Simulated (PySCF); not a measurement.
# C₇H₁₁F: runs on many settings

Aim: see how C₇H₁₁F (`C=C(F)C1CCCC1`) answers to the choice of functional, basis, grid and SCF options, and what happens with inputs that are wrong on purpose.

Programs: PySCF 2.14.0, with density-fitted response routines of our own. Each step states its level of theory. These are calculated values for one molecule in the gas phase, unless marked as measured. Atoms are numbered from 0 throughout.

### 1 The molecule as given

19 atoms, charge 0, multiplicity 1; geometry from: GFN2-xTB.

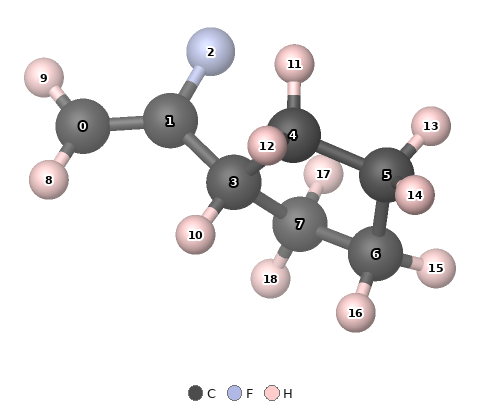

As it starts; carbon dark grey, fluorine light blue, hydrogen pink, atoms numbered; sticks join atoms by distance.

### 2 Indirect couplings: PBE0/cc-pVDZ

What the job is given:

```
{"job": {"kind": "j", "xc": "PBE0", "basis": "cc-pVDZ", "grid": 4}, "charge": 0, "multiplicity": 1}
C      2.970891     0.120889    -0.247743
C      1.798728     0.062299     0.355519
F      1.763809     0.004547     1.710562
C      0.444119     0.046007    -0.270817
C     -0.456293     1.201996     0.221381
C     -1.862805     0.605284     0.407973
C     -1.792985    -0.798487    -0.195739
C     -0.353790    -1.221603     0.070390
H      3.038856     0.167473    -1.317334
H      3.888586     0.123097     0.312206
H      0.572796     0.109739    -1.354051
H     -0.081298     1.597285     1.165237
H     -0.455382     2.016218    -0.502469
H     -2.100591     0.535171     1.469790
H     -2.629220     1.216086    -0.067082
H     -2.519341    -1.477981     0.247529
H     -1.970819    -0.757985    -1.271846
H     -0.225129    -1.464487     1.126315
H     -0.039936    -2.076298    -0.527395
```

Level: PBE0/cc-pVDZ indirect spin-spin coupling, non-relativistic, gas phase.

The run is started by

```
$ OMP_NUM_THREADS=1 python probes_run.py task.json out
```

The driver reads the jobs from task.json and runs them one after another.

The program printed:

```text
coarse grid: 15512 points
cycle   1  E = -372.7026732514  dE =  1.048e+00  |g| = 5.641e-01  |ddm| = 7.891e+00
cycle   2  E = -372.6676363315  dE =  3.504e-02  |g| = 7.209e-01  |ddm| = 2.000e+00
cycle   3  E = -372.7716742019  dE = -1.040e-01  |g| = 8.173e-02  |ddm| = 1.048e+00
cycle   4  E = -372.7731264259  dE = -1.452e-03  |g| = 3.183e-02  |ddm| = 1.703e-01
cycle   5  E = -372.7733588590  dE = -2.324e-04  |g| = 1.038e-02  |ddm| = 5.894e-02
cycle   6  E = -372.7733831531  dE = -2.429e-05  |g| = 3.397e-03  |ddm| = 1.963e-02
cycle   7  E = -372.7733859583  dE = -2.805e-06  |g| = 7.480e-04  |ddm| = 5.638e-03
final grid: 401880 points
cycle   8  E = -372.7850465557  dE = -4.594e-05  |g| = 1.008e-02  |ddm| = 8.100e-02
cycle   9  E = -372.7850324328  dE =  1.412e-05  |g| = 1.305e-02  |ddm| = 3.811e-02
cycle  10  E = -372.7850725741  dE = -4.014e-05  |g| = 1.207e-03  |ddm| = 2.063e-02
cycle  11  E = -372.7850728491  dE = -2.750e-07  |g| = 2.552e-04  |ddm| = 2.105e-03
cycle  12  E = -372.7850728597  dE = -1.056e-08  |g| = 1.069e-04  |ddm| = 4.466e-04
cycle  13  E = -372.7850728623  dE = -2.635e-09  |g| = 2.919e-05  |ddm| = 1.879e-04
cycle  14  E = -372.7850728625  dE = -1.880e-10  |g| = 1.016e-05  |ddm| = 5.287e-05
converged SCF energy = -372.7850728625

Indirect spin-spin couplings (Hz)
  i      j    bonds     total        FC       PSO       DSO        SD
  0 C    1 C    1     97.644   105.633    -8.236     0.247         -
  0 C    2 F    2     26.916    34.977   -16.845    -0.218     9.002
  0 C    3 C    2      3.467     3.748    -0.269    -0.013         -
  0 C    4 C    3      2.997     2.958     0.082    -0.043         -
  0 C    5 C    4      0.366     0.359     0.070    -0.063         -
  0 C    7 C    3      2.883     2.848     0.075    -0.041         -
  0 C    8 H    1    156.029   154.905     0.370     0.754         -
  0 C    9 H    1    158.717   157.588     0.371     0.758         -
  0 C   10 H    3      1.352     1.552    -0.301     0.101         -
  0 C   11 H    4     -0.252    -0.213     0.132    -0.171         -
  0 C   12 H    4     -0.261    -0.227     0.083    -0.117         -
  0 C   14 H    5      0.177     0.241     0.188    -0.253         -
  0 C   15 H    5      0.336     0.401     0.202    -0.267         -
  0 C   17 H    4     -0.347    -0.284     0.165    -0.228         -
  0 C   18 H    4     -0.307    -0.287     0.044    -0.064         -
  1 C    2 F    1   -224.852  -218.961    -8.354     1.059     1.404
  1 C    3 C    1     69.838    71.122    -1.630     0.345         -
  1 C    4 C    2     -3.379    -3.348    -0.103     0.072         -
  1 C    5 C    3      2.293     2.297     0.026    -0.031         -
  1 C    6 C    3      4.979     4.967     0.051    -0.039         -
  1 C    7 C    2     -2.928    -2.896    -0.106     0.074         -
  1 C    8 H    2      7.765     9.404    -1.358    -0.281         -
  1 C    9 H    2     -7.605    -5.872    -1.405    -0.328         -
  1 C   10 H    2      2.500     2.659    -0.346     0.188         -
  1 C   11 H    3      4.830     4.706    -0.236     0.360         -
  1 C   12 H    3      1.098     1.090     0.035    -0.026         -
  1 C   13 H    4     -0.177    -0.126     0.072    -0.124         -
  1 C   14 H    4     -0.420    -0.353     0.202    -0.270         -
  1 C   15 H    4      0.376     0.440     0.191    -0.255         -
  1 C   16 H    4     -0.348    -0.310     0.151    -0.189         -
  1 C   17 H    3      3.559     3.498    -0.211     0.272         -
  1 C   18 H    3      0.558     0.500    -0.031     0.088         -
  2 F    3 C    2     22.092    24.260    -2.903     0.082     0.653
  2 F    4 C    3     -0.556     0.186    -0.674     0.102    -0.171
  2 F    7 C    3     -0.329     0.479    -0.772     0.098    -0.134
  2 F    8 H    3     22.781    27.562    -3.219    -2.234     0.673
  2 F    9 H    3      3.829     8.503    -3.799    -0.104    -0.771
  2 F   10 H    3     15.646    17.886    -0.357    -1.877    -0.006
  2 F   11 H    4      0.846     0.298    -0.673     1.527    -0.306
  2 F   12 H    4      0.271     0.405     1.098    -0.948    -0.284
  2 F   14 H    5     -0.328    -0.001     0.674    -0.980    -0.022
  2 F   16 H    5      0.994     1.359     0.725    -1.058    -0.032
  2 F   17 H    4      0.947     0.466    -0.863     1.508    -0.164
  2 F   18 H    4      0.244     0.300     0.984    -0.646    -0.393
  3 C    4 C    1     50.234    50.149    -0.200     0.285         -
  3 C    5 C    2      2.722     2.784    -0.115     0.053         -
  3 C    6 C    2      2.272     2.357    -0.153     0.068         -
  3 C    7 C    1     48.959    49.147    -0.475     0.287         -
  3 C    8 H    3      1.786     1.838    -0.153     0.102         -
  3 C    9 H    3      4.224     4.444     0.194    -0.414         -
  3 C   10 H    1    139.704   138.078     0.340     1.286         -
  3 C   11 H    2     -1.909    -1.999     0.006     0.084         -
  3 C   12 H    2     -1.278    -1.322    -0.007     0.052         -
  3 C   13 H    3      0.491     0.556     0.111    -0.176         -
  3 C   14 H    3      3.307     3.397     0.183    -0.274         -
  3 C   15 H    3      7.281     7.400     0.260    -0.380         -
  3 C   16 H    3      0.735     0.686    -0.067     0.116         -
  3 C   17 H    2     -2.238    -2.293    -0.043     0.098         -
  3 C   18 H    2     -0.606    -0.615    -0.010     0.018         -
  4 C    5 C    1     51.951    51.723    -0.009     0.237         -
  4 C    6 C    2      1.150     1.263    -0.150     0.037         -
  4 C    7 C    2      1.402     1.461    -0.109     0.050         -
  4 C    8 H    4     -0.808    -0.784     0.095    -0.119         -
  4 C    9 H    4     -0.522    -0.453     0.192    -0.262         -
  4 C   10 H    2     -2.762    -2.778    -0.007     0.023         -
  4 C   11 H    1    141.834   140.338     0.452     1.043         -
  4 C   12 H    1    141.518   139.990     0.554     0.974         -
  4 C   13 H    2     -2.039    -2.049     0.061    -0.051         -
  4 C   14 H    2     -0.886    -0.906     0.119    -0.099         -
  4 C   15 H    3      5.928     6.060     0.277    -0.409         -
  4 C   16 H    3      0.114     0.132     0.048    -0.066         -
  4 C   17 H    3      0.520     0.499     0.006     0.015         -
  4 C   18 H    3      5.879     5.999     0.291    -0.411         -
  5 C    6 C    1     47.955    47.974    -0.246     0.227         -
  5 C    7 C    2     -0.858    -0.736    -0.169     0.047         -
  5 C    9 H    5      0.202     0.271     0.186    -0.255         -
  5 C   10 H    3      0.041     0.073     0.125    -0.156         -
  5 C   11 H    2     -2.395    -2.433     0.081    -0.042         -
  5 C   12 H    2     -1.104    -1.112     0.107    -0.098         -
  5 C   13 H    1    140.830   139.295     0.597     0.938         -
  5 C   14 H    1    138.630   137.109     0.621     0.901         -
  5 C   15 H    2     -1.187    -1.174     0.129    -0.142         -
  5 C   16 H    2     -2.019    -1.995     0.065    -0.090         -
  5 C   17 H    3      1.004     0.990    -0.042     0.057         -
  5 C   18 H    3      7.446     7.586     0.298    -0.438         -
  6 C    7 C    1     46.962    47.148    -0.424     0.238         -
  6 C   10 H    3      0.563     0.560    -0.026     0.029         -
  6 C   11 H    3      2.804     2.903     0.225    -0.324         -
  6 C   12 H    3      1.004     1.093     0.147    -0.237         -
  6 C   13 H    2     -2.237    -2.213     0.054    -0.079         -
  6 C   14 H    2     -1.623    -1.619     0.127    -0.131         -
  6 C   15 H    1    136.630   135.133     0.589     0.909         -
  6 C   16 H    1    142.225   140.664     0.604     0.958         -
  6 C   17 H    2     -2.465    -2.447     0.021    -0.039         -
  6 C   18 H    2     -0.915    -0.890     0.103    -0.128         -
  7 C    8 H    4     -0.878    -0.852     0.082    -0.109         -
  7 C    9 H    4     -0.733    -0.663     0.188    -0.258         -
  7 C   10 H    2     -2.796    -2.792    -0.036     0.032         -
  7 C   11 H    3      0.335     0.372     0.107    -0.143         -
  7 C   12 H    3      3.143     3.242     0.262    -0.360         -
  7 C   13 H    3      0.340     0.368     0.009    -0.037         -
  7 C   14 H    3      5.799     5.931     0.286    -0.418         -
  7 C   15 H    2     -0.908    -0.887     0.094    -0.115         -
  7 C   16 H    2     -2.180    -2.143     0.016    -0.054         -
  7 C   17 H    1    141.463   139.959     0.417     1.086         -
  7 C   18 H    1    138.451   136.966     0.494     0.991         -
  8 H    9 H    2     -4.334    -3.603     2.687    -3.418         -
  8 H   10 H    4      0.717     0.174    -1.251     1.795         -
  8 H   11 H    5     -0.251     0.033     0.584    -0.869         -
  8 H   13 H    6     -0.299    -0.014     0.677    -0.962         -
  8 H   14 H    6     -0.251    -0.052     0.515    -0.714         -
  8 H   15 H    6     -0.342    -0.091     0.630    -0.881         -
  8 H   17 H    5     -0.276     0.064     0.700    -1.040         -
  9 H   11 H    5     -0.194     0.075     0.482    -0.751         -
  9 H   12 H    5     -0.268     0.042     0.626    -0.936         -
  9 H   13 H    6     -0.281    -0.005     0.597    -0.874         -
  9 H   14 H    6     -0.343    -0.039     0.698    -1.002         -
  9 H   15 H    6     -0.333    -0.035     0.684    -0.982         -
  9 H   16 H    6     -0.293    -0.006     0.653    -0.940         -
  9 H   17 H    5     -0.223     0.088     0.571    -0.882         -
  9 H   18 H    5     -0.201     0.070     0.527    -0.798         -
 10 H   11 H    3      5.307     6.014     1.408    -2.115         -
 10 H   12 H    3      7.010     6.639    -0.484     0.855         -
 10 H   13 H    4     -0.945    -0.377     1.301    -1.869         -
 10 H   14 H    4     -0.451    -0.213     0.545    -0.783         -
 10 H   15 H    4     -0.844    -0.333     1.130    -1.641         -
 10 H   17 H    3      7.734     8.555     1.600    -2.421         -
 10 H   18 H    3      3.899     3.674    -0.198     0.423         -
 11 H   12 H    2    -12.522   -12.235     1.508    -1.795         -
 11 H   13 H    3      8.388     8.011    -0.489     0.866         -
 11 H   14 H    3      1.352     1.876     1.071    -1.596         -
 11 H   16 H    4     -0.993    -0.431     1.296    -1.858         -
 11 H   18 H    4     -1.024    -0.464     1.280    -1.841         -
 12 H   13 H    3      4.383     5.103     1.408    -2.129         -
 12 H   14 H    3      6.391     6.159    -0.234     0.467         -
 12 H   15 H    4     -1.064    -0.496     1.291    -1.858         -
 12 H   16 H    4     -0.279    -0.212     0.135    -0.203         -
 12 H   17 H    4     -0.954    -0.390     1.298    -1.862         -
 13 H   14 H    2    -11.753   -11.334     1.709    -2.129         -
 13 H   15 H    3      4.704     4.564    -0.065     0.206         -
 13 H   16 H    3      8.012     8.900     1.697    -2.585         -
 13 H   18 H    4     -0.956    -0.419     1.190    -1.727         -
 14 H   15 H    3      0.026     0.398     0.799    -1.170         -
 14 H   16 H    3      5.234     5.113    -0.055     0.176         -
 14 H   17 H    4     -0.904    -0.362     1.212    -1.754         -
 14 H   18 H    4      0.465     0.988     1.275    -1.798         -
 15 H   16 H    2    -11.054   -10.620     1.723    -2.156         -
 15 H   17 H    3      3.773     3.676     0.016     0.081         -
 15 H   18 H    3      0.187     0.449     0.609    -0.871         -
 16 H   17 H    3      8.958     9.837     1.705    -2.584         -
 16 H   18 H    3      3.525     3.457     0.053     0.015         -
 17 H   18 H    2    -10.950   -10.637     1.517    -1.830         -
```

It took 53 s on 1 thread of Intel Xeon Platinum 8375C at 2.90GHz, shared host; peak memory 0.91 GiB.

The basis is not made for couplings: without tight functions at the nuclei these values are rough.

A choice of the couplings up to four bonds, sorted by the number of bonds, with means over like pairs; isotopes 13C, 19F, 1H:

```csv
pair,bonds,J (Hz),Fermi contact (Hz),dihedral (°)
C1–F2,1,-224.9,-219.0,–
C0–H9,1,158.7,157.6,–
C0–H8,1,156.0,154.9,–
C4–H11,1,141.6,140.1,–
C5–H14,1,140.4,138.9,–
C4–H12,1,140.0,138.5,–
C3–H10,1,139.7,138.1,–
C5–H13,1,138.7,137.2,–
C0–C1,1,97.6,105.6,–
C0–F2,2,26.9,35.0,–
F2–C3,2,22.1,24.3,–
H11–H12,2,-11.7,-11.4,–
H13–H14,2,-11.4,-11.0,–
C1–H8,2,7.8,9.4,–
C1–H9,2,-7.6,-5.9,–
H8–H9,2,-4.3,-3.6,–
C0–C3,2,3.5,3.7,–
C1–C4,2,-3.2,-3.1,–
F2–H8,3,22.8,27.6,180
F2–H10,3,15.6,17.9,179
H10–H11,3,6.5,7.3,–
H11–H13,3,6.1,5.8,–
H10–H12,3,5.5,5.2,–
H14–H16,3,5.2,5.1,37
H11–H14,3,5.2,5.9,–
H12–H14,3,5.0,4.8,–
H13–H15,3,4.7,4.6,35
H12–H15,4,-1.0,-0.5,–
```

Means hide unlike values in this fixed geometry: H11–H13 from 3.8 to 8.4 Hz; H11–H14 from 1.4 to 9.0 Hz. They hold only if the pairs exchange fast.

The spin-dipole term was solved for some atoms only; pairs without it lack that part.

### 3 Spin-spin couplings: PBE0/def2-SVPD

Same as in step 2 but for these lines:

```diff
@@ -1,2 +1,2 @@
-{"job": {"kind": "j", "xc": "PBE0", "basis": "cc-pVDZ", "grid": 4}, "charge": 0, "multiplicity": 1}
+{"job": {"kind": "j", "xc": "PBE0", "basis": "def2-SVPD", "scf": {"diis": false, "max_cycle": 68}}, "charge": 0, "multiplicity": 1}
 C      2.970891     0.120889    -0.247743
```

Level: PBE0/def2-SVPD indirect spin-spin coupling, non-relativistic, gas phase.

The program printed:

```text
final grid: 149152 points
cycle   1  E = -372.4522148567  dE =  9.311e-01  |g| = 5.268e-01  |ddm| = 7.501e+00
cycle   2  E = -372.4204384242  dE =  3.178e-02  |g| = 6.775e-01  |ddm| = 1.780e+00
cycle   3  E = -372.3326441476  dE =  8.779e-02  |g| = 9.343e-01  |ddm| = 2.426e+00
cycle   4  E = -372.0954120313  dE =  2.372e-01  |g| = 1.433e+00  |ddm| = 3.911e+00
cycle   5  E = -371.6950524890  dE =  4.004e-01  |g| = 1.910e+00  |ddm| = 5.666e+00
cycle   6  E = -370.4748061819  dE =  1.220e+00  |g| = 3.155e+00  |ddm| = 1.031e+01
cycle   7  E = -367.0884652454  dE =  3.386e+00  |g| = 4.102e+00  |ddm| = 7.253e+01
cycle   8  E = -344.2588344963  dE =  2.283e+01  |g| = 1.054e+01  |ddm| = 1.426e+02
cycle   9  E = -299.8258560018  dE =  4.443e+01  |g| = 1.149e+01  |ddm| = 1.425e+02
cycle  10  E = -265.7997084724  dE =  3.403e+01  |g| = 1.633e+01  |ddm| = 4.002e+02
[... 48 cycles left out ...]
cycle  59  E = -9.4798355414  dE =  8.245e+00  |g| = 2.307e+01  |ddm| = 8.376e+02
cycle  60  E = -17.7246011752  dE = -8.245e+00  |g| = 2.017e+01  |ddm| = 8.376e+02
cycle  61  E = -9.4798355414  dE =  8.245e+00  |g| = 2.307e+01  |ddm| = 8.376e+02
cycle  62  E = -17.7246011753  dE = -8.245e+00  |g| = 2.017e+01  |ddm| = 8.376e+02
cycle  63  E = -9.4798355414  dE =  8.245e+00  |g| = 2.307e+01  |ddm| = 8.376e+02
cycle  64  E = -17.7246011753  dE = -8.245e+00  |g| = 2.017e+01  |ddm| = 8.376e+02
cycle  65  E = -9.4798355414  dE =  8.245e+00  |g| = 2.307e+01  |ddm| = 8.376e+02
cycle  66  E = -17.7246011753  dE = -8.245e+00  |g| = 2.017e+01  |ddm| = 8.376e+02
cycle  67  E = -9.4798355414  dE =  8.245e+00  |g| = 2.307e+01  |ddm| = 8.376e+02
cycle  68  E = -17.7246011753  dE = -8.245e+00  |g| = 2.017e+01  |ddm| = 8.376e+02
SCF not converged, last energy = -17.7246011753
```

Wall time 3.2 min (1 thread of Intel Xeon Platinum 8375C at 2.90GHz, shared host); peak memory 0.83 GiB.

Diagnosis: The SCF swings between two densities 8.24 Eh apart: plain iteration without DIIS overshoots. Cure: turn DIIS on. Numbers printed on the way are no properties of the molecule.

(Part 1 of 3 ends here.)
